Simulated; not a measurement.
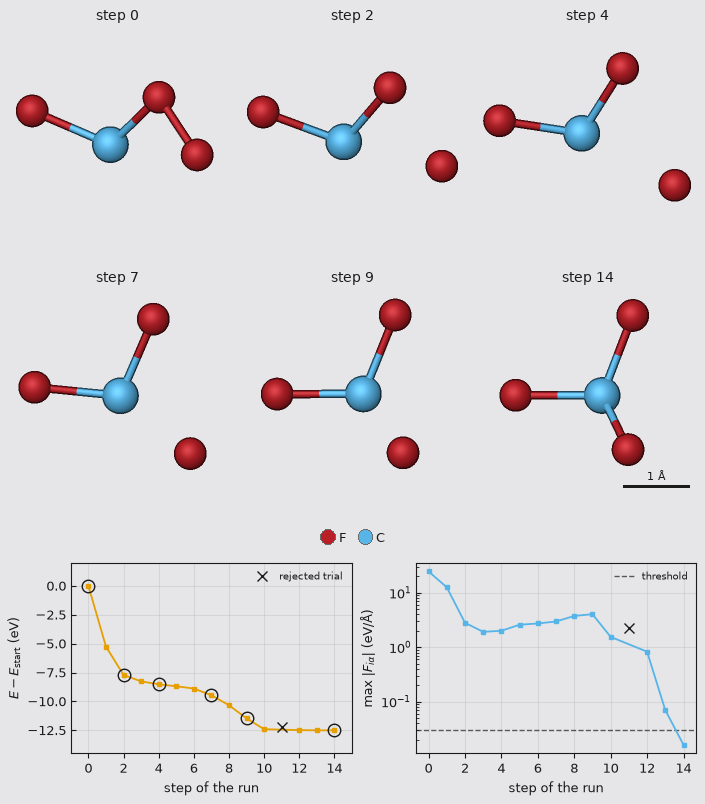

Frames of a relaxation of CF3 (multiplicity 2), marked on the history of the run. A ball-and-stick model, seen at a tilt.



Computed with UKS PBE-D4/def2-SVP. Settings: force threshold 0.03 eV/Å; at most 250 steps.

> What happens along the run?

The energy falls by 12.504 eV in 13 accepted moves (14 points after the start). The largest force component goes from 25 to 0.016 eV/Å. The line search rejected the trial step at point 11 of the run, counted from 0. An F atom moves most after the best rigid fit: 0.80 Å. By element the largest moves are F 0.80 Å, C 0.45 Å. Some distances before and after: F–F 1.200 → 2.195 Å, C–F 1.911 → 1.328 Å, C–F 1.313 → 1.328 Å. New bonds form, among them: C–F (1.91 → 1.33 Å). Bonds break, among them: F–F (1.20 → 2.19 Å). From step 0 to 2: an F atom moves most (0.37 Å), energy −7.707 eV. From step 2 to 4: an F atom moves most (0.39 Å), energy −0.814 eV. From step 4 to 7: C and F atoms move most (0.26 Å), energy −0.947 eV. From step 7 to 9: an F atom moves most (0.35 Å), energy −2.000 eV. From step 9 to 14: an F atom moves most (0.20 Å), energy −1.037 eV.

| step | E − E(0), eV | largest force component, eV/Å | note |
| --- | --- | --- | --- |
| 0 | 0.0000 | 24.7755 |  |
| 1 | -5.2543 | 12.6586 |  |
| 2 | -7.7066 | 2.8193 |  |
| 3 | -8.2661 | 1.9189 |  |
| 4 | -8.5211 | 2.0091 |  |
| 5 | -8.6873 | 2.5936 |  |
| 6 | -8.8848 | 2.7351 |  |
| 7 | -9.4676 | 2.9744 |  |
| 8 | -10.3303 | 3.7609 |  |
| 9 | -11.4677 | 4.0526 |  |
| 10 | -12.4038 | 1.5507 |  |
| 11 | -12.2509 | 2.2377 | rejected |
| 12 | -12.4839 | 0.8288 |  |
| 13 | -12.5041 | 0.0698 |  |
| 14 | -12.5042 | 0.0161 |  |

The run behind this (4 atoms in its input) needed 15 s of wall time on 2 threads of Arm Neoverse V1. Command: `dft run in.yaml --threads 2 --pin off --events-out ev --progress --plain --max-ram 4352MiB`. The host was shared with other jobs. The program was a development build.
